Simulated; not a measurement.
# How the atoms sit in BaO

BaO (space group P4/nmm, No. 129), a = 4.612 Å and c = 3.720 Å. Cell and atoms were relaxed with PBEsol.

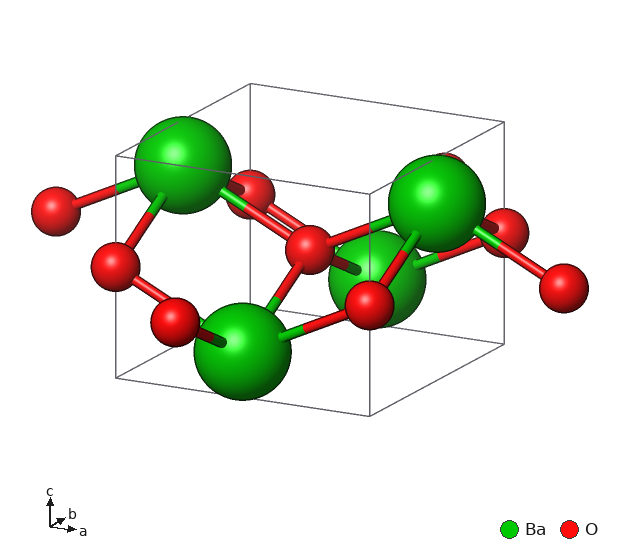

Thin lines mark the conventional cell. Atoms beyond the cell are drawn where they complete the neighbours of those inside.

## Exercises

1. How many O atoms surround each Ba, and how far away?
2. And seen from O: to which atoms is it bound?
3. Which formula do these two numbers give?

## Answers

1. Four O, 2.55 Å away.
2. To four Ba.
3. Each Ba has 4 bonds to O and each O has 4 to Ba, so there is 4/4 = 1 O for each Ba: BaO.

The structure was constructed for the calculation and doesn't come from an experiment.

Run time: 30 s on 4 threads of Arm Neoverse N1, shared host (cell relaxation, PBEsol, BaO, 4 atoms, k-mesh 8×6×6, cutoff 420 eV).
